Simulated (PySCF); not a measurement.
**Core-level calculation of C$_{3}$H$_{9}$As**

C$_{3}$H$_{9}$As, SMILES CC[AsH]C, computed with delta-SCF UKS SCAN, pcX-2 on the ionised atom, pcseg-1 elsewhere, non-relativistic (PySCF 2.14.0).

It belongs to a series of runs on one base structure; here: no relativity. Figures and captions count atoms from 1; the log counts them from 0 in places.

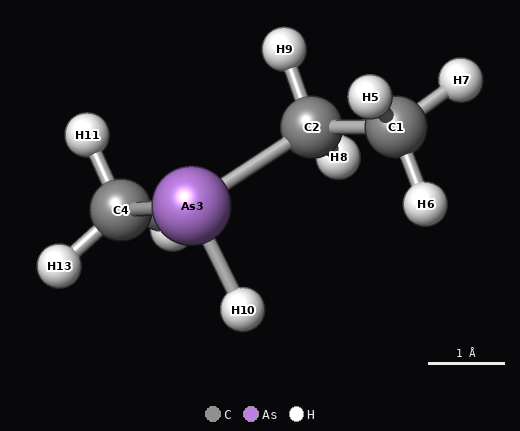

*The structure as given in the input (ball-and-stick view, seen at a tilt; atoms are numbered from 1 in the order of the input).*

Bond lengths as drawn: As–C 1.97 to 1.98 Å, As–H 1.53 Å, C–C 1.52 Å and C–H 1.10 Å.

Summary

| quantity | value |
| --- | --- |
| outcome | converged |
| hardware | 1 CPU thread, shared host |
| wall time | 18 s |
| peak memory | 0.57 GiB |

Input file
```
{"job": {"kind": "xps", "x2c": false}, "charge": 0, "multiplicity": 1}
C     -2.086510    -0.153701    -0.122755
C     -0.668797     0.391577    -0.084569
As     0.531537    -0.517048    -1.369969
C      2.232094     0.200899    -0.684985
H     -2.524328    -0.076261    -1.130579
H     -2.118753    -1.215826     0.168787
H     -2.746220     0.396259     0.567225
H     -0.237652     0.315269     0.926052
H     -0.655260     1.459138    -0.360214
H      0.598309    -1.827568    -0.583455
H      2.324976     1.248865    -1.005770
H      2.291138     0.154620     0.411536
H      3.070379    -0.364206    -1.117654
```

The first line tells a small driver script what to run in PySCF; the rest is the geometry in Å.

Launch command:
```bash
OMP_NUM_THREADS=1 python <driver script> task.json out
```

Log
```
ground state, core basis on atom 0 (C), 145 functions
  cycle   1  E = -2355.47812848  |g| = 5.05e-01
  cycle   2  E = -2355.40162010  |g| = 7.12e-01
  cycle   3  E = -2355.54553318  |g| = 6.20e-02
  cycle   4  E = -2355.54661747  |g| = 3.24e-02
  cycle   5  E = -2355.54691332  |g| = 8.81e-03
  cycle   6  E = -2355.54692969  |g| = 3.47e-03
  cycle   7  E = -2355.54693398  |g| = 9.65e-04
  cycle   8  E = -2355.54693565  |g| = 2.98e-04
  E(ground) = -2355.45421989 Eh
hole in C 1s of atom 0
  cycle   1  E = -2344.31119833  |g| = 1.50e+00
  cycle   2  E = -2343.65130882  |g| = 1.79e+00
  cycle   3  E = -2344.81784179  |g| = 3.40e-01
  cycle   4  E = -2344.85419470  |g| = 1.67e-01
  cycle   5  E = -2344.86924006  |g| = 5.46e-02
  cycle   6  E = -2344.87072123  |g| = 1.15e-02
  cycle   7  E = -2344.87078645  |g| = 5.14e-03
  cycle   8  E = -2344.87080708  |g| = 1.56e-03
  cycle   9  E = -2344.87081088  |g| = 9.48e-04
  cycle  10  E = -2344.87081164  |g| = 4.68e-04
  E(ion) = -2344.77704452 Eh   <S^2> = 0.7682   hole on atom = 1.000   binding energy = 290.541 eV
ground state, core basis on atom 1 (C), 145 functions
  cycle   1  E = -2355.54840998  |g| = 4.20e-02
  cycle   2  E = -2355.54835572  |g| = 2.46e-02
  cycle   3  E = -2355.54845181  |g| = 1.54e-02
  cycle   4  E = -2355.54850564  |g| = 3.02e-03
  cycle   5  E = -2355.54850712  |g| = 4.53e-04
  E(ground) = -2355.45576773 Eh
hole in C 1s of atom 1
  cycle   1  E = -2344.30223519  |g| = 1.51e+00
  cycle   2  E = -2343.39833137  |g| = 1.95e+00
  cycle   3  E = -2344.82200068  |g| = 3.70e-01
  cycle   4  E = -2344.87434693  |g| = 1.37e-01
  cycle   5  E = -2344.88334417  |g| = 5.57e-02
  cycle   6  E = -2344.88499051  |g| = 1.34e-02
  cycle   7  E = -2344.88509739  |g| = 4.50e-03
  cycle   8  E = -2344.88511253  |g| = 1.29e-03
  cycle   9  E = -2344.88511457  |g| = 7.87e-04
  cycle  10  E = -2344.88511653  |g| = 2.60e-04
  E(ion) = -2344.79098884 Eh   <S^2> = 0.7721   hole on atom = 1.000   binding energy = 290.203 eV
ground state, core basis on atom 3 (C), 145 functions
  cycle   1  E = -2355.54772321  |g| = 3.94e-02
  cycle   2  E = -2355.54767225  |g| = 2.02e-02
  cycle   3  E = -2355.54768762  |g| = 1.93e-02
  cycle   4  E = -2355.54778792  |g| = 2.24e-03
  cycle   5  E = -2355.54779088  |g| = 4.65e-04
  E(ground) = -2355.45491118 Eh
hole in C 1s of atom 3
  cycle   1  E = -2344.30696303  |g| = 1.50e+00
  cycle   2  E = -2343.58411008  |g| = 1.82e+00
  cycle   3  E = -2344.82660269  |g| = 3.50e-01
  cycle   4  E = -2344.86978610  |g| = 1.51e-01
  cycle   5  E = -2344.88156546  |g| = 5.51e-02
  cycle   6  E = -2344.88307364  |g| = 1.37e-02
  cycle   7  E = -2344.88318603  |g| = 5.20e-03
  cycle   8  E = -2344.88320510  |g| = 1.63e-03
  cycle   9  E = -2344.88320612  |g| = 7.68e-04
  cycle  10  E = -2344.88320550  |g| = 2.73e-04
  E(ion) = -2344.78973037 Eh   <S^2> = 0.7703   hole on atom = 1.000   binding energy = 290.214 eV
```

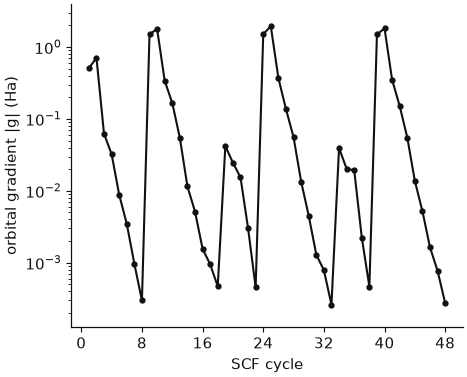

*Convergence of the self-consistent field: orbital gradient |g| against the SCF cycle.*

All cycles printed in the log are drawn one after another.

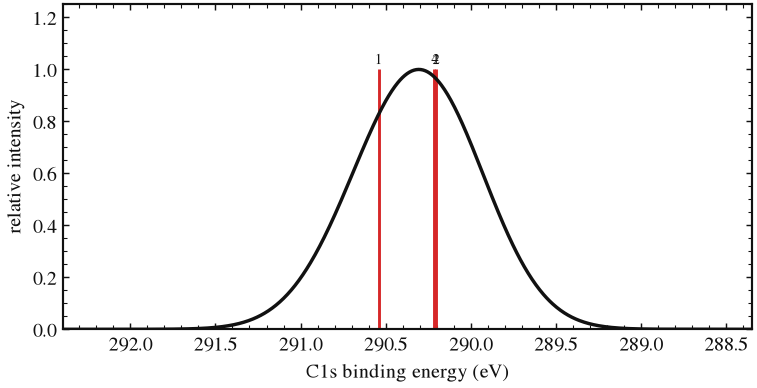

*C1s binding energies by ΔSCF of the atoms computed, labelled by atom number, with a Gaussian envelope of 0.8 eV full width.*

They run from 290.20 eV (atom 2) to 290.54 eV (atom 1).

Hardware: one thread of Arm Neoverse V2. The machine was shared with other jobs.
